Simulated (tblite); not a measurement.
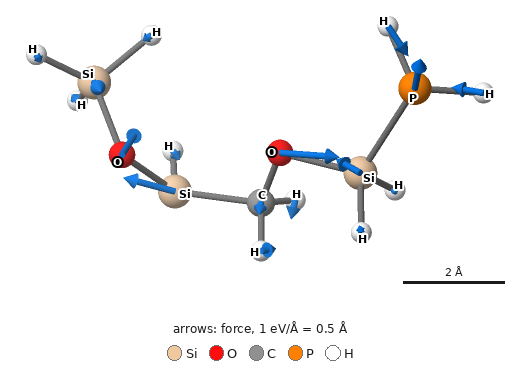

Starting geometry of CH10O2PSi3 (multiplicity 2) with the computed forces as blue arrows. The picture is a ball-and-stick view, seen at a tilt.

The calculation used tblite 0.8.0, GFN2-xTB geometry optimisation, gas phase. 

### What follows when this structure is relaxed?

It isn't relaxed: the largest force vector, on an O atom, is 2.87 eV/Å. The final displacements have little in common with the starting forces (cosine between the two patterns 0.25). The atom that moves furthest after the best rigid fit is an H atom (2.06 Å). By element the largest moves are H 2.06 Å, P 1.61 Å, O 1.42 Å, Si 1.04 Å, C 0.71 Å. Near-neighbour distances that change, for instance: Si–Si 2.741 → 3.136 Å, O–Si 1.731 → 1.616 Å, O–Si 1.719 → 1.634 Å, H–P 1.455 → 1.384 Å. Bond angles that change, for instance: Si–O–Si 105.2° → 149.5°, C–O–Si 105.1° → 128.8°, H–P–H 107.1° → 92.1°. Among other motions, groups turn about O–Si by about 115°, O–Si by about 95°, C–O by about 45°. After 193 geometry steps the energy has fallen by 198.2 kJ/mol. The run took 1.6 s on 1 thread of Arm Neoverse V2, on a shared host.
